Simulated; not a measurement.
# CH2NO (SMILES N[C]=O) at U-wB97X/STO-3G

What is the vertical doublet–quartet gap of CH2NO at U-wB97X/STO-3G? 

The results are computed with an electronic-structure code.

79 further runs of the same task are left out: 11 that didn't finish, 68 set aside as unsound or not needed.

### Step 1. The structure to begin with

CH2NO: 5 atoms, total charge 0, spin state doublet. As SMILES, `N[C]=O`. Geometry: relaxed at GFN2-xTB.

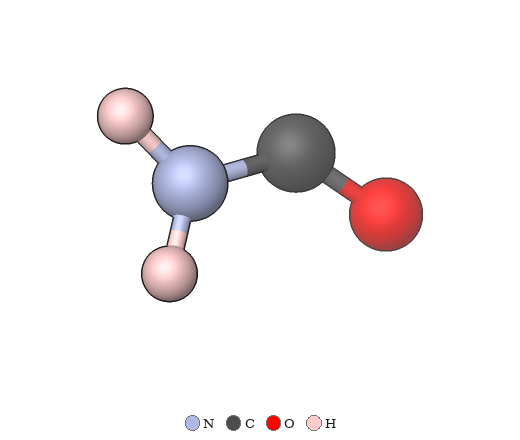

The structure, seen from a chosen angle (nitrogen light blue, carbon dark grey, oxygen red, hydrogen pink).

### Step 2. The energy at U-wB97X/STO-3G

Contents of molecule.yaml:

```yaml
crystal:
  periodic: [false, false, false]
  atoms:
    - {symbol: "N", position_ang: [-0.334810, 0.291140, -0.249700]}
    - {symbol: C, position_ang: [0.796340, -0.319490, 0.051660]}
    - {symbol: O, position_ang: [1.111980, -1.050220, 0.950730]}
    - {symbol: H, position_ang: [-0.392270, 0.873950, -1.066950]}
    - {symbol: H, position_ang: [-1.181230, 0.204620, 0.314260]}
basis:
  gaussian:
    orbitals: STO-3G
magnetization:
  spin_polarized: true
  initial_magnetization: 1
hamiltonian:
  xc: {name: wB97X}
accuracy: high
```

Launch:

```
dft run molecule.yaml --threads 1 --pin off --max-ram 2610MiB --events-out events.jsonl --progress --plain --runs-dir runs
```

The program printed:

```text
Warning: RAYON_NUM_THREADS=1 ignored (pool sized by the plan → 1); use --threads N
Functional definition: wB97X
  name "wB97X"
  parameter omega = 0.3/bohr
  parameter cx = 0.157706
  parameter cx1 = 0.726479
  parameter cx2 = 1.04760
  parameter cx3 = -5.70635
  parameter cx4 = 13.2794
  parameter css1 = -4.33879
  parameter css2 = 18.2308
  parameter css3 = -31.7430
  parameter css4 = 17.2901
  parameter cos1 = 2.37031
  parameter cos2 = -11.3995
  parameter cos3 = 6.58405
  parameter cos4 = -3.78132
  exchange = spin_sum(e_x_unif_sr(omega)*poly(b97_u_x, 1 - cx, cx1, cx2, cx3, cx4)) + cx*exact_x_sr(omega)
      + exact_x_lr(omega)
  correlation = spin_sum(e_c_pw_same_spin*poly(b97_u_same, 1, css1, css2, css3, css4))
      + integral(e_c_pw_opposite_spin*poly(b97_u_opposite, 1, cos1, cos2, cos3, cos4))
297 factors; integrals over basis functions are off by at most 2.9e-8 eV
138 factors; integrals over basis functions are off by at most 6.4e-10 eV
mean field evaluation 1: about -4540.4024 eV, gradient 1.7e1 eV
mean field evaluation 2: about -4539.4524 eV, gradient 2.5e1 eV
mean field evaluation 4: about -4542.3538 eV, gradient 5.9e-1 eV
mean field evaluation 8: about -4542.3255 eV, gradient 1.2e-2 eV
mean field evaluation 16: about -4542.3255 eV, gradient 6.7e-6 eV
mean field -4542.32549670 eV, -166.9273831048 hartree, gradient 8.4e-8 eV, S^2 0.751408; 0 other end points of the search recorded, 0 dependent functions left out
reference -4542.32549549 eV, -166.9273830604 hartree; 12, 11 occupied and 5, 6 virtual orbitals, 297 factors
Total energy: -4542.32549549 eV, -166.9273830604 hartree
```

It took 6.3 s on 1 thread of Arm Neoverse V2, shared host; peak memory 0.35 GiB.

### Step 3. The quartet at the same level

Contents of in.yaml:

```yaml
crystal:
  periodic: [false, false, false]
  atoms:
    - {symbol: "N", position_ang: [-0.334810, 0.291140, -0.249700]}
    - {symbol: C, position_ang: [0.796340, -0.319490, 0.051660]}
    - {symbol: O, position_ang: [1.111980, -1.050220, 0.950730]}
    - {symbol: H, position_ang: [-0.392270, 0.873950, -1.066950]}
    - {symbol: H, position_ang: [-1.181230, 0.204620, 0.314260]}
basis:
  gaussian:
    orbitals: STO-3G
magnetization:
  spin_polarized: true
  initial_magnetization: 3
hamiltonian:
  xc: {name: wB97X}
accuracy: high
```

Launch:

```
dft run in.yaml --threads 1 --pin off --max-ram 2610MiB --events-out events.jsonl --progress --plain --runs-dir runs
```

The program printed, shortened:

```text
Warning: RAYON_NUM_THREADS=1 ignored (pool sized by the plan → 1); use --threads N
[... 2 set-up lines as earlier in the session ...]
[...]
      + exact_x_lr(omega)
[...]
      + integral(e_c_pw_opposite_spin*poly(b97_u_opposite, 1, cos1, cos2, cos3, cos4))
298 factors; integrals over basis functions are off by at most 2.9e-8 eV
138 factors; integrals over basis functions are off by at most 6.4e-10 eV
[...]
mean field -4535.86885248 eV, -166.6901058063 hartree, gradient 3.9e-8 eV, S^2 3.751692; 2 other end points of the search recorded, 0 dependent functions left out
reference -4535.86885134 eV, -166.6901057646 hartree; 13, 10 occupied and 4, 7 virtual orbitals, 298 factors
Total energy: -4535.86885134 eV, -166.6901057646 hartree
```

Wall time 7.5 s (1 thread of Arm Neoverse V2, shared host); peak memory 0.35 GiB.

### Step 4. Results

Level: U-wB97X/STO-3G.

```
                                        quantity          value
                           doublet: total energy  -166.92738 Eh
                                   doublet: ⟨S²⟩          0.751
                           quartet: total energy  -166.69011 Eh
                                   quartet: ⟨S²⟩          3.752
vertical energy of the quartet above the doublet       6.457 eV
```

At this shape the quartet lies 6.46 eV (623 kJ/mol) above the doublet. In a minimal basis such a difference can be off by several eV, whatever the method.
